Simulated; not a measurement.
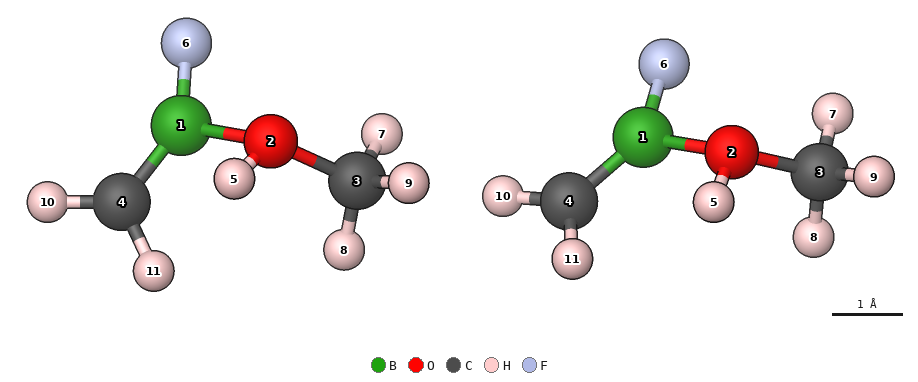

Two geometries of C2H6BFO (started from a transition state, displaced along its imaginary mode), drawn at one scale. One is the start of a relaxation, the other its converged end. Style: ball-and-stick. Shown at a tilt.

Level of theory: RKS PBE0-D4/def2-TZVP. (force threshold 0.005 eV/Å; at most 200 steps)

Which of the two is the end point?

The right one is the relaxed one. After 12 accepted moves (13 points after the start) the energy has fallen by 77.2 kJ/mol. Largest force component: 6.6 eV/Å at the start, 0.0023 eV/Å at the end. The line search rejected the trial step at point 5 of the run, counted from 0. The largest move after the best rigid fit is that of H11, 0.76 Å. By element the largest moves are H 0.76 Å, F 0.41 Å, B 0.20 Å, O 0.17 Å, C 0.17 Å. Among the contacts that change: O2–H5 0.861 → 0.967 Å, C4–H11 1.116 → 1.087 Å, B1–O2 1.610 → 1.582 Å, C4–H10 1.062 → 1.083 Å. Bond angles that change, for instance: B1–O2–H5 84.5° → 104.4°, O2–B1–C4 104.3° → 115.3°, C3–O2–H5 116.9° → 111.5°. Among other motions, groups turn about B1–C4 by about 20°. Cost: 36 s on 4 threads of Arm Neoverse V2, with other jobs on the host.
